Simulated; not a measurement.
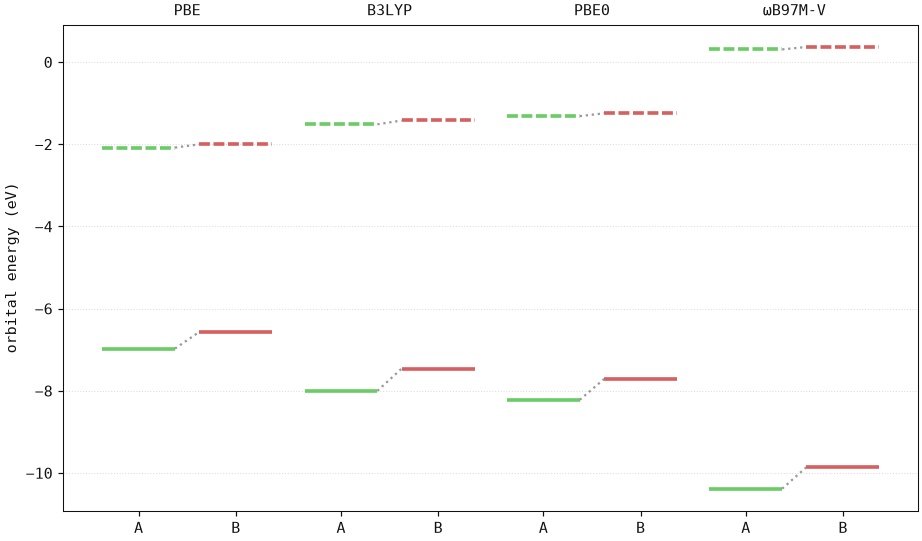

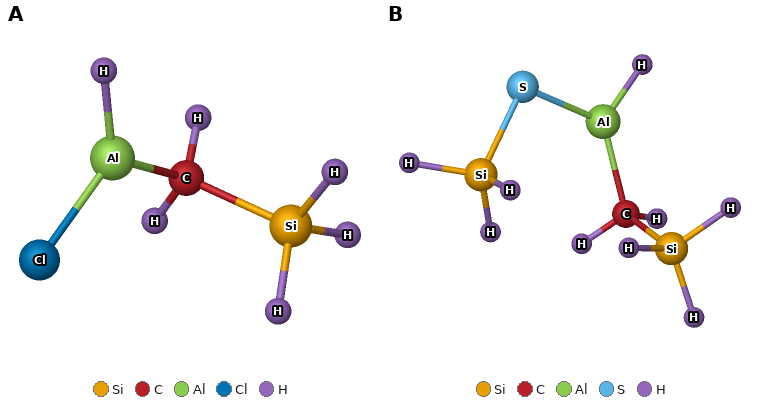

One change: A, CH₆AlClSi (SMILES [SiH3][CH2][AlH][Cl]), becomes B, CH₉AlSSi₂ (SMILES [SiH3][CH2][AlH][S][SiH3]). Cl on Al is replaced by SiH₃S (bound through S). HOMO (solid) and LUMO (dashed) computed in def2-TZVPP at PBE0-D4/def2-TZVP geometries, both minima by their frequencies, gas phase. Empty levels above zero depend strongly on the basis.

**What does the change do to HOMO and LUMO?**

PBE: the HOMO rises by 0.40 eV, the LUMO rises by 0.08 eV, and the separation goes from 4.89 to 4.56 eV. B3LYP: the HOMO rises by 0.54 eV, the LUMO rises by 0.09 eV, and the separation goes from 6.49 to 6.04 eV. PBE0: the HOMO rises by 0.51 eV, the LUMO rises by 0.07 eV, and the separation goes from 6.90 to 6.47 eV. ωB97M-V: the HOMO rises by 0.53 eV, the LUMO rises by 0.06 eV, and the separation goes from 10.69 to 10.23 eV.

**Do the functionals agree on the effect?**

They agree on the direction for both levels; the HOMO shift lies between 0.40 and 0.54 eV and the LUMO shift between 0.06 and 0.09 eV, while the separations themselves differ by up to 5.8 eV between functionals.

Caveats: one conformer of each flexible molecule.
